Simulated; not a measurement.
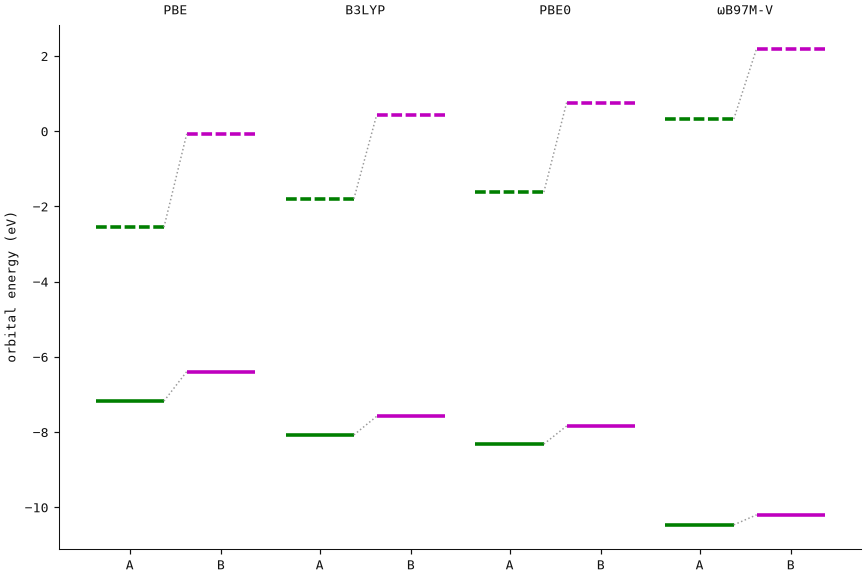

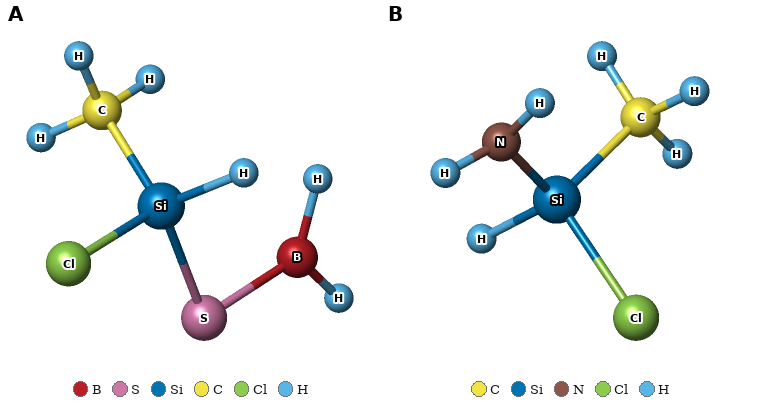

One change: A, CH₆BClSSi (SMILES BS[Si@@H](C)Cl), becomes B, CH₆ClNSi (SMILES C[Si@H](N)Cl). BH₂S (bound through S) on Si is replaced by NH₂. HOMO (solid) and LUMO (dashed) computed in def2-TZVPP at PBE0-D4/def2-TZVP geometries, both minima by their frequencies, gas phase. Empty levels above zero depend strongly on the basis.

### What does the change do to HOMO and LUMO?

PBE: the HOMO rises by 0.79 eV, the LUMO rises by 2.48 eV, and the separation goes from 4.62 to 6.32 eV. B3LYP: the HOMO rises by 0.50 eV, the LUMO rises by 2.23 eV, and the separation goes from 6.28 to 8.01 eV. PBE0: the HOMO rises by 0.48 eV, the LUMO rises by 2.38 eV, and the separation goes from 6.70 to 8.60 eV. ωB97M-V: the HOMO rises by 0.27 eV, the LUMO rises by 1.87 eV, and the separation goes from 10.79 to 12.40 eV.

### Do the functionals agree on the effect?

They agree on the direction for both levels; the HOMO shift lies between 0.27 and 0.79 eV and the LUMO shift between 1.87 and 2.48 eV, while the separations themselves differ by up to 6.2 eV between functionals.

Note: one conformer of each flexible molecule.
